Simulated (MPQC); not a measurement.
**CH4S (methanethiol) at 5 levels**

Aim: a comparison of 5 runs (HF/STO-3G, HF/3-21G, HF/def2-SVP, PBE0/def2-SVP, B3LYP/6-311G**) of CH4S (methanethiol). 

The results are computed with MPQC 2.3.1.

### Step 1. Starting point

CH4S: 6 atoms, total charge 0, spin state singlet. As SMILES, `CS`. The shape is that of a GFN2-xTB optimisation.

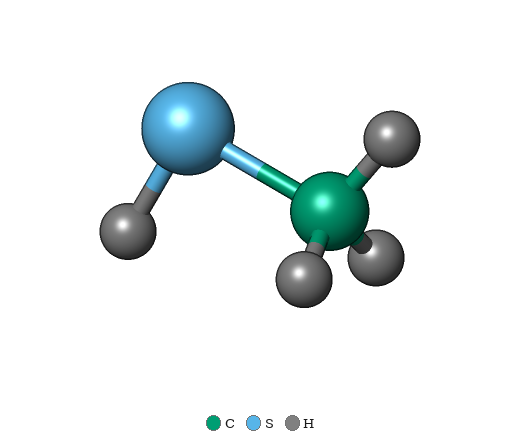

The structure, seen from a chosen angle (carbon teal, sulfur blue, hydrogen grey).

### Step 2. Energy and gradient at HF/STO-3G (run 1)

The input, input.in:

```
% emacs should use -*- KeyVal -*- mode
molecule<Molecule>: (
   symmetry = c1
   unit = bohr
   { atoms geometry } = {
      C  [ -0.27892358    -0.55225356    -0.72497453 ]
      S  [ 1.07028419     0.08581246     2.37542353 ]
      H  [ -2.22551156     0.09594140    -0.78030571 ]
      H  [ -0.21095013    -2.58646815    -0.97836791 ]
      H  [ 0.84357374     0.37165244    -2.17307166 ]
      H  [ 0.80150844     2.58533431     2.28127738 ]
   }
)
basis<GaussianBasisSet>: (
   name = "STO-3G"
   molecule = $:molecule
   basisdir = "."
   puream = yes
)
mpqc: (
   checkpoint = no
   savestate = no
   restart = no
   do_energy = yes
   do_gradient = yes
   optimize = no
   mole<CLHF>: (
      molecule = $:molecule
      basis = $:basis
      total_charge = 0
      memory = 1000000000
      print_evals = yes
      print_npa = yes
      maxiter = 120
      value_accuracy = 1e-08
      guess_wavefunction<CLHF>: (
         molecule = $:molecule
         total_charge = 0
         memory = 1000000000
         value_accuracy = 1e-3
         basis<GaussianBasisSet>: (
            name = "STO-3G"
            molecule = $:molecule
         )
      )
   )
)
```

The basis set STO-3G is read from a file made from the Basis Set Exchange's data (not shown).

Run with:

```console
mpqc input.in > input.out
```

Log:

```text
MPQC: Massively Parallel Quantum Chemistry
[...]
      CLSCF::init: total charge = 0
[...]
      nbasis = 18
[...]
      iter     1 energy = -432.5403875993 delta = 5.14764e-01
[...]
  LUMO is    14   A =   0.456607
  total scf energy = -432.8949302432
[...]
Value of the MolecularEnergy: -432.8949302432
  Gradient of the MolecularEnergy:
      1   -0.0111871634
      2   -0.0060322650
      3   -0.0263046260
      4    0.0029922620
      5    0.0031258938
      6    0.0072457126
      7   -0.0001247200
      8    0.0017679022
      9    0.0071173371
     10    0.0025325970
     11   -0.0016294628
     12    0.0052355496
[...]
      symmetry = c1
[...]
```

Wall time 0.16 s (1 thread of Arm Neoverse V2, shared host).

### Step 3. Energy and forces at HF/3-21G (run 2)

The input, job.in:

```
% CH4S
molecule<Molecule>: (
   symmetry = c1
   unit = angstrom
   { atoms geometry } = {
      C  [ -0.147600    -0.292240    -0.383640 ]
      S  [ 0.566370     0.045410     1.257020 ]
      H  [ -1.177690     0.050770    -0.412920 ]
      H  [ -0.111630    -1.368700    -0.517730 ]
      H  [ 0.446400     0.196670    -1.149940 ]
      H  [ 0.424140     1.368100     1.207200 ]
   }
)
basis<GaussianBasisSet>: (
   name = "3-21G"
   molecule = $:molecule
   basisdir = "."
   puream = yes
)
mpqc: (
   checkpoint = no
   savestate = no
   restart = no
   do_energy = yes
   do_gradient = yes
   optimize = no
   mole<CLHF>: (
      molecule = $:molecule
      basis = $:basis
      total_charge = 0
      memory = 1000000000
      print_evals = yes
      print_npa = yes
      maxiter = 120
      value_accuracy = 1e-08
      guess_wavefunction<CLHF>: (
         molecule = $:molecule
         total_charge = 0
         memory = 1000000000
         value_accuracy = 1e-3
         basis<GaussianBasisSet>: (
            name = "MINI (Huzinaga)"
            molecule = $:molecule
         )
      )
   )
)
```

The basis set 3-21G is read from a file made from the Basis Set Exchange's data (not shown).

Run with:

```console
mpqc job.in > job.out
```

Log:

```text
MPQC: Massively Parallel Quantum Chemistry
[...]
      CLSCF::init: total charge = 0
[...]
      nbasis = 18
[...]
      iter     1 energy = -435.1530453464 delta = 5.07324e-01
[...]
  LUMO is    14   A =   0.193328
  total scf energy = -435.5238366191
[...]
Value of the MolecularEnergy: -435.5238366191
  Gradient of the MolecularEnergy:
      1    0.0109304789
      2    0.0063398948
      3    0.0250161014
      4   -0.0111819517
      5    0.0030120781
      6   -0.0240154390
      7   -0.0051126598
      8    0.0031739892
      9    0.0025317544
     10    0.0012030138
     11   -0.0053200739
     12    0.0015717181
[...]
      symmetry = c1
[...]
```

Wall time 0.44 s (1 thread of Arm Neoverse V2, shared host).

Runs 3 to 4 aren't shown in full; the table further down has their settings and results.

### Step 4. Energy and forces at B3LYP/6-311G(d,p) (run 5)

The input, run.in:

```
% emacs should use -*- KeyVal -*- mode
molecule<Molecule>: (
    symmetry = c1
    unit = angstrom
    { atoms geometry } = {
        C  [ -0.147600      -0.292240      -0.383640 ]
        S  [ 0.566370       0.045410       1.257020 ]
        H  [ -1.177690       0.050770      -0.412920 ]
        H  [ -0.111630      -1.368700      -0.517730 ]
        H  [ 0.446400       0.196670      -1.149940 ]
        H  [ 0.424140       1.368100       1.207200 ]
    }
)
basis<GaussianBasisSet>: (
    name = "6-311G**"
    molecule = $:molecule
    basisdir = "."
    puream = yes
)
mpqc: (
    checkpoint = no
    savestate = no
    restart = no
    do_energy = yes
    do_gradient = yes
    optimize = no
    mole<CLKS>: (
        molecule = $:molecule
        basis = $:basis
        total_charge = 0
        memory = 1000000000
        print_evals = yes
        print_npa = yes
        maxiter = 120
        value_accuracy = 1e-08
        functional<StdDenFunctional>: ( name = "B3LYP" )
        integrator<RadialAngularIntegrator>: ( grid = xfine )
        guess_wavefunction<CLHF>: (
            molecule = $:molecule
            total_charge = 0
            memory = 1000000000
            value_accuracy = 1e-3
            basis<GaussianBasisSet>: (
                name = "STO-3G"
                molecule = $:molecule
            )
        )
    )
)
```

The basis set 6-311G** is read from a file made from the Basis Set Exchange's data (not shown).

Run with:

```console
mpqc run.in > run.out
```

Log:

```text
MPQC: Massively Parallel Quantum Chemistry
[...]
      CLSCF::init: total charge = 0
[...]
      nbasis = 18
[...]
      iter     1 energy = -432.5403876702 delta = 5.14764e-01
[...]
  Integrated electron density error = -0.000557628863
  iter     1 energy = -438.1018257972 delta = 8.72877e-02
  Integrated electron density error = -0.000030327525
  iter     2 energy = -438.7247911038 delta = 2.48771e-02
[...]
  Integrated electron density error = 0.000000013691
  iter    11 energy = -438.7421254770 delta = 1.79582e-07
  Integrated electron density error = 0.000000013691
  iter    12 energy = -438.7421254770 delta = 9.04081e-08
  Integrated electron density error = 0.000000013691
  iter    13 energy = -438.7421254770 delta = 1.07230e-08
[...]
  LUMO is    14   A =   0.008878
  total scf energy = -438.7421254770
[...]
  Integrated electron density error = 0.000000013797
  Total Gradient:
[...]
Value of the MolecularEnergy: -438.7421254770
  Gradient of the MolecularEnergy:
      1    0.0001142492
      2   -0.0031234072
      3   -0.0006848710
      4   -0.0039148227
      5    0.0079070087
      6   -0.0070312853
      7    0.0022367328
      8    0.0011663195
      9    0.0029219056
     10    0.0005598620
     11    0.0020594024
     12    0.0016210085
[...]
        symmetry = c1
[...]
```

It took 33 s on 1 thread of Arm Neoverse V2, shared host; peak memory 0.46 GiB.

### Step 5. The series

```
run           level   starting guess  integration grid  energy (Eh)  HOMO energy (eV)  LUMO energy (eV)  HOMO–LUMO gap (eV)  wall time
  1       HF/STO-3G           STO-3G                 –  -432.894930             -7.03             12.42               19.46     0.16 s
  2        HF/3-21G  MINI (Huzinaga)                 –  -435.523837             -9.86              5.26               15.12     0.44 s
  3     HF/def2-SVP            3-21G                 –  -437.566450             -9.59              4.41               14.01      2.4 s
  4   PBE0/def2-SVP            3-21G             xfine  -438.350448             -6.58              1.14                7.72       18 s
  5  B3LYP/6-311G**           STO-3G             xfine  -438.742125             -6.60              0.24                6.84       33 s
```

### Step 6. What came out

| quantity | value |
| --- | --- |
| run 5: total energy | -438.74213 Eh |
| run 5: HOMO energy | -6.60 eV |
| run 5: LUMO energy | 0.24 eV |
| run 5: HOMO–LUMO gap | 6.84 eV |
| run 5: largest force on an atom | 0.580 eV/Å |

What this shows: The HOMO–LUMO gap runs from 6.84 eV (B3LYP/6-311G**) to 19.46 eV (HF/STO-3G). The two ends differ in method and basis. Totals of different functionals can't be ranked against each other. In run 1 the basis is minimal, so the values are rough. All runs together took 55 s, the longest 33 s.
